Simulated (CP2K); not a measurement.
**C2H9BSSi (SMILES BCSC[SiH3]): AM1**

Aim: the vertical singlet–triplet gap of C2H9BSSi at AM1, from 2 runs. The job is set up through an ASE script.

The calculation is run with CP2K 2026.2.

1 further run of the same task is left out (it didn't finish).

### 1 Starting point

C2H9BSSi has 14 atoms, charge 0, and is taken as a singlet. As SMILES, `BCSC[SiH3]`. The shape comes from a force field and isn't a relaxed structure. This is one conformer, not always the lowest.

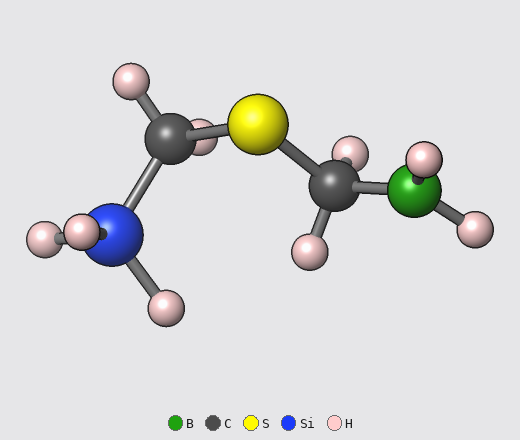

The structure, seen from a chosen angle (boron green, carbon dark grey, sulfur yellow, silicon blue, hydrogen pink).

### 2 Energy and forces at AM1

molecule.xyz reads:

```xyz
14

B     -1.501200     2.050000     1.090800
C     -1.105500     0.793800     0.281800
S     -0.021700    -0.210200     1.304600
C      0.398300    -1.486500     0.058300
Si     1.770800    -1.010500    -1.035800
H     -1.165200     2.315600     2.176500
H     -2.250800     2.874200     0.571600
H     -0.543700     1.128300    -0.651900
H     -2.002600     0.226800     0.062500
H     -0.571000    -1.681600    -0.540500
H      0.578600    -2.440300     0.602900
H      1.469000     0.229000    -1.749500
H      2.901900    -0.741800    -0.191500
H      2.030200    -2.076100    -1.951000
```

calc.py reads:

```python
import numpy as np
from ase.io import read
from ase.calculators.cp2k import CP2K

atoms = read("molecule.xyz")
atoms.set_cell([15.2, 15.3, 14.1])
atoms.center()
template = """
&FORCE_EVAL
  METHOD QS
  &DFT
    CHARGE 0
    MULTIPLICITY 1
    &QS
      METHOD AM1
      EPS_DEFAULT 1.0E-10
      &SE
        &COULOMB
          CUTOFF [angstrom] 50
          RC_RANGE [angstrom] 0
        &END COULOMB
        &EXCHANGE
          CUTOFF [angstrom] 50
          RC_RANGE [angstrom] 0
        &END EXCHANGE
      &END SE
    &END QS
    &POISSON
      PERIODIC NONE
      POISSON_SOLVER ANALYTIC
    &END POISSON
    &SCF
      SCF_GUESS ATOMIC
      EPS_SCF 1.0E-06
      MAX_SCF 30
      &OT ON
        MINIMIZER DIIS
        PRECONDITIONER FULL_ALL
      &END OT
      &OUTER_SCF
        EPS_SCF 1.0E-06
        MAX_SCF 8
      &END OUTER_SCF
    &END SCF
    &PRINT
      &MOMENTS
        PERIODIC F
        REFERENCE COM
        MAX_MOMENT 1
      &END MOMENTS
      &MO_CUBES
        NLUMO 3
        NHOMO -1
        WRITE_CUBE F
      &END MO_CUBES
      &HIRSHFELD OFF
      &END HIRSHFELD
    &END PRINT
  &END DFT
  &SUBSYS
  &END SUBSYS
&END FORCE_EVAL
"""
calc = CP2K(command="cp2k.psmp -s", label="job", inp=template, basis_set=None, basis_set_file=None, potential_file=None, pseudo_potential=None, xc=None, cutoff=None, max_scf=None, charge=None, uks=False,
            force_eval_method=None, print_level="LOW", poisson_solver=None, stress_tensor=False)
atoms.calc = calc
e = atoms.get_potential_energy()
f = atoms.get_forces()
print(f"energy = {e:.6f} eV")
print("forces (eV/angstrom):")
for s, v in zip(atoms.get_chemical_symbols(), f):
    print(f"{s:2s} {v[0]:10.5f} {v[1]:10.5f} {v[2]:10.5f}")
```

Launch:

```
$ OMP_NUM_THREADS=1 python calc.py
```

Log:

```text
energy = -726.892119 eV
forces (eV/angstrom):
B    -1.08424    0.63267   -1.55167
C     1.59471    0.65557    0.75007
S     0.07120   -0.64154   -1.58199
C    -1.52784    0.53221    0.07806
Si   -0.66363    0.43511    0.68347
H     0.47631   -0.18923    0.76663
H     0.70542   -0.93889    0.25549
H    -0.64290   -0.20945    0.68417
H    -0.74082   -0.24768   -0.40679
H     0.99502    0.24222    0.54565
H     0.14695    0.16546    0.14529
H    -0.06582   -0.03613   -0.09368
H     0.55306    0.01570    0.16873
H     0.18259   -0.41602   -0.44344
```

job.out:

```text
CP2K| version string:                                       CP2K version 2026.2
 CP2K| Input file name                                                   job.inp

 GLOBAL| Basis set file name                                           BASIS_SET
 GLOBAL| Potential file name                                           POTENTIAL
 GLOBAL| Coordinate file name                                      __STD_INPUT__
 GLOBAL| Method name                                                        CP2K
 GLOBAL| Project name                                                        job
 GLOBAL| Run type                                                   ENERGY_FORCE
 GLOBAL| FFT library                                                       FFTW3
 GLOBAL| Diagonalization library                                       ScaLAPACK
 GLOBAL| Global print level                                                  LOW
 GLOBAL| Total number of message passing processes                             1
 GLOBAL| Number of threads for this process                                    1
 GLOBAL| CPU model name                                                  UNKNOWN

 GENERATE|  Preliminary Number of Bonds generated:                             0
 GENERATE|  Achieved consistency in connectivity generation.

 *** WARNING in qs_kind_types.F:2264 :: Information provided in the input ***
 *** file regarding BASIS for KIND <B> will be ignored!                   ***

 *** WARNING in qs_kind_types.F:2264 :: Information provided in the input ***
 *** file regarding BASIS for KIND <C> will be ignored!                   ***

 *** WARNING in qs_kind_types.F:2264 :: Information provided in the input ***
 *** file regarding BASIS for KIND <S> will be ignored!                   ***

 *** WARNING in qs_kind_types.F:2264 :: Information provided in the input ***
 *** file regarding BASIS for KIND <Si> will be ignored!                  ***

 *** WARNING in qs_kind_types.F:2264 :: Information provided in the input ***
 *** file regarding BASIS for KIND <H> will be ignored!                   ***

                                   2008 - 2015

 SEMIEMPIRICAL|                             Coulomb Integral cutoff/taper values
 SEMIEMPIRICAL| Cutoff [a.u.]                                             94.486
 SEMIEMPIRICAL| Taper  [a.u.]                                             94.486
 SEMIEMPIRICAL| Range  [a.u.]                                              0.000

 SEMIEMPIRICAL|                            Exchange Integral cutoff/taper values
 SEMIEMPIRICAL| Cutoff [a.u.]                                             94.486
 SEMIEMPIRICAL| Taper  [a.u.]                                             94.486
 SEMIEMPIRICAL| Range  [a.u.]                                              0.000

 TOTAL NUMBERS AND MAXIMUM NUMBERS

  Total number of            - Atomic kinds:                                   5
                             - Atoms:                                         14
                             - Shell sets:                                    19
                             - Shells:                                        19
                             - Primitive Cartesian functions:                114
                             - Cartesian basis functions:                     29
                             - Spherical basis functions:                     29

  Maximum angular momentum of the orbital basis functions:                     1

 SCF PARAMETERS         Density guess:                                    ATOMIC
                        --------------------------------------------------------
                        max_scf:                                              30
                        max_scf_history:                                       0
                        max_diis:                                              4
                        --------------------------------------------------------
                        eps_scf:                                        1.00E-06
                        eps_scf_history:                                0.00E+00
                        eps_diis:                                       0.00E+00
                        eps_eigval:                                     1.00E-05
                        --------------------------------------------------------
                        level_shift [a.u.]:                             0.000000
                        --------------------------------------------------------
                        Outer loop SCF in use
                        No variables optimised in outer loop
                        eps_scf                                         1.00E-06
                        max_scf                                                8
                        No outer loop optimization
                        step_size                                       5.00E-01

 Extrapolation method: initial_guess

 Number of electrons:                                                         30
 Number of occupied orbitals:                                                 15
 Number of molecular orbitals:                                                15

 Number of orbital functions:                                                 29
 Number of independent orbital functions:                                     29

 SCF WAVEFUNCTION OPTIMIZATION

  ----------------------------------- OT ---------------------------------------
  Minimizer      : DIIS                : direct inversion
                                         in the iterative subspace
                                         using   7 DIIS vectors
                                         safer DIIS on
  Preconditioner : FULL_ALL            : diagonalization, state selective
  Precond_solver : DEFAULT
  stepsize       :    0.15000000                  energy_gap     :    0.08000000
  eps_taylor     :   0.10000E-15                  max_taylor     :             4
  ----------------------------------- OT ---------------------------------------

  Step     Update method      Time    Convergence         Total energy    Change
  ------------------------------------------------------------------------------
     1 OT DIIS     0.15E+00    0.0     0.30087752       -20.8645394809 -2.09E+01
     2 OT DIIS     0.15E+00    0.0     0.39207018       -22.9839852521 -2.12E+00
     3 OT DIIS     0.15E+00    0.0     0.24853308       -24.8107394044 -1.83E+00
     4 OT DIIS     0.15E+00    0.0     0.16071844       -25.6158752989 -8.05E-01
     5 OT DIIS     0.15E+00    0.0     0.09495590       -25.9340968814 -3.18E-01
     6 OT DIIS     0.15E+00    0.0     0.09648597       -26.0322104915 -9.81E-02
     7 OT DIIS     0.15E+00    0.0     0.07888882       -26.0706995565 -3.85E-02
     8 OT DIIS     0.15E+00    0.0     0.03838431       -26.1438179972 -7.31E-02
     9 OT DIIS     0.15E+00    0.0     0.03578336       -26.1849619736 -4.11E-02
    10 OT SD       0.15E+00    0.0     0.03801109       -26.1949469677 -9.98E-03
    11 OT SD       0.15E+00    0.0     0.06470700       -26.3157851462 -1.21E-01
    12 OT SD       0.15E+00    0.0     0.06087235       -26.5516127515 -2.36E-01
    13 OT DIIS     0.15E+00    0.0     0.11214925       -26.5313531684  2.03E-02
    14 OT DIIS     0.15E+00    0.0     0.07990036       -26.4067125604  1.25E-01
    15 OT DIIS     0.15E+00    0.0     0.08635629       -26.4238795570 -1.72E-02
    16 OT DIIS     0.15E+00    0.0     0.07809142       -26.4703140770 -4.64E-02
    17 OT DIIS     0.15E+00    0.0     0.07916246       -26.4733757793 -3.06E-03
    18 OT DIIS     0.15E+00    0.0     0.02844727       -26.6370351931 -1.64E-01
    19 OT DIIS     0.15E+00    0.0     0.03845791       -26.6151610346  2.19E-02
    20 OT DIIS     0.15E+00    0.0     0.03147200       -26.6260010342 -1.08E-02
    21 OT DIIS     0.15E+00    0.0     0.03149014       -26.6323498492 -6.35E-03
    22 OT DIIS     0.15E+00    0.0     0.02226145       -26.6527690667 -2.04E-02
    23 OT DIIS     0.15E+00    0.0     0.02144328       -26.6585228251 -5.75E-03
    24 OT DIIS     0.15E+00    0.0     0.01674810       -26.6641768749 -5.65E-03
    25 OT DIIS     0.15E+00    0.0     0.01381512       -26.6686244306 -4.45E-03
    26 OT DIIS     0.15E+00    0.0     0.01145111       -26.6730812029 -4.46E-03
    27 OT DIIS     0.15E+00    0.0     0.01155460       -26.6813284354 -8.25E-03
    28 OT DIIS     0.15E+00    0.0     0.00919238       -26.6904741768 -9.15E-03
    29 OT DIIS     0.15E+00    0.0     0.00684709       -26.6936490600 -3.17E-03
    30 OT DIIS     0.15E+00    0.0     0.00842378       -26.6961297924 -2.48E-03

  Leaving inner SCF loop after reaching    30 steps.

  Core-core repulsion energy [eV]:                           2026.73339171253451
  Core Hamiltonian energy [eV]:                             -1082.04244095036483
  Two-electron integral energy [eV]:                        -3342.25917205293308
  Electronic energy [eV]:                                   -2753.17202697683115

  Total energy [eV]:                                         -726.43863526429709

  Atomic reference energy [eV]:                               727.26994045185859
  Heat of formation [kcal/mol]:                                19.17035455953300

  outer SCF iter =    1 RMS gradient =   0.84E-02 energy =        -26.6961297924

  ----------------------------------- OT ---------------------------------------
  Minimizer      : DIIS                : direct inversion
                                         in the iterative subspace
                                         using   7 DIIS vectors
                                         safer DIIS on
  Preconditioner : FULL_ALL            : diagonalization, state selective
  Precond_solver : DEFAULT
  stepsize       :    0.15000000                  energy_gap     :    0.08000000
  eps_taylor     :   0.10000E-15                  max_taylor     :             4
  ----------------------------------- OT ---------------------------------------

  Step     Update method      Time    Convergence         Total energy    Change
  ------------------------------------------------------------------------------
     1 OT DIIS     0.15E+00    0.0     0.01274799       -26.6992504289 -3.12E-03
     2 OT DIIS     0.15E+00    0.0     0.00762650       -26.7076999600 -8.45E-03
     3 OT DIIS     0.15E+00    0.0     0.00153626       -26.7125482276 -4.85E-03
     4 OT DIIS     0.15E+00    0.0     0.00035521       -26.7127794702 -2.31E-04
     5 OT DIIS     0.15E+00    0.0     0.00016314       -26.7127917185 -1.22E-05
     6 OT DIIS     0.15E+00    0.0     0.00006383       -26.7127944400 -2.72E-06
     7 OT DIIS     0.15E+00    0.0     0.00001951       -26.7127949721 -5.32E-07
     8 OT DIIS     0.15E+00    0.0     0.00000435       -26.7127950218 -4.96E-08
     9 OT DIIS     0.15E+00    0.0     0.00000255       -26.7127950233 -1.55E-09
    10 OT DIIS     0.15E+00    0.0     0.00000052       -26.7127950240 -7.01E-10

  *** SCF run converged in    10 steps ***

  Core-core repulsion energy [eV]:                           2026.73339171253451
  Core Hamiltonian energy [eV]:                             -1083.45503120373382
  Two-electron integral energy [eV]:                        -3340.34095957861973
  Electronic energy [eV]:                                   -2753.62551099304392

  Total energy [eV]:                                         -726.89211928050929

  Atomic reference energy [eV]:                               727.26994045185859
  Heat of formation [kcal/mol]:                                 8.71276388411527

  outer SCF iter =    2 RMS gradient =   0.52E-06 energy =        -26.7127950240
  outer SCF loop converged in   2 iterations or   40 steps

 SE_DIPOLE| Dipole type                                             non-periodic
 SE_DIPOLE| Moment [a.u.]           0.22218899       0.21682040       0.69194231
 SE_DIPOLE| Moment [Debye]          0.56474803       0.55110244       1.75874174
 SE_DIPOLE| Derivative [a.u.]       0.00000000       0.00000000       0.00000000

 *** WARNING in qs_scf_post_se.F:140 :: Printing of MO cube files not ***
 *** implemented for Semi-Empirical method.                           ***

 ENERGY| Total FORCE_EVAL ( QS ) energy [hartree]            -26.712795024053854

 -------------------------------------------------------------------------------
 -                                                                             -
 -                                T I M I N G                                  -
 -                                                                             -
 -------------------------------------------------------------------------------
 SUBROUTINE                       CALLS  ASD         SELF TIME        TOTAL TIME
                                MAXIMUM       AVERAGE  MAXIMUM  AVERAGE  MAXIMUM
 CP2K                                 1  1.0    0.041    0.041    0.325    0.325
 qs_forces                            1  2.0    0.000    0.000    0.274    0.274
 qs_energies                          1  3.0    0.000    0.000    0.272    0.272
 scf_env_do_scf                       1  4.0    0.000    0.000    0.269    0.269
 scf_env_do_scf_inner_loop           40  5.0    0.002    0.002    0.260    0.260
 qs_scf_new_mos                      40  6.0    0.000    0.000    0.235    0.235
 qs_scf_loop_do_ot                   40  7.0    0.000    0.000    0.235    0.235
 ot_scf_mini                         40  8.0    0.000    0.000    0.224    0.224
 dbcsr_multiply_generic             948 11.3    0.013    0.013    0.202    0.202
 ot_mini                             40  9.0    0.000    0.000    0.154    0.154
 qs_ot_get_derivative                40 10.0    0.000    0.000    0.121    0.121
 make_m2s                          1896 12.3    0.006    0.006    0.088    0.088
 qs_ot_get_derivative_diag           29 11.0    0.000    0.000    0.062    0.062
 multiply_cannon                    948 12.3    0.032    0.032    0.054    0.054
 qs_ot_get_p                         42  8.9    0.000    0.000    0.053    0.053
 -------------------------------------------------------------------------------

 -------------------------------------------------------------------------------
```

Wall time 1.1 s (1 thread of Arm Neoverse V2, shared host).

(Part 1 of 2 ends here.)
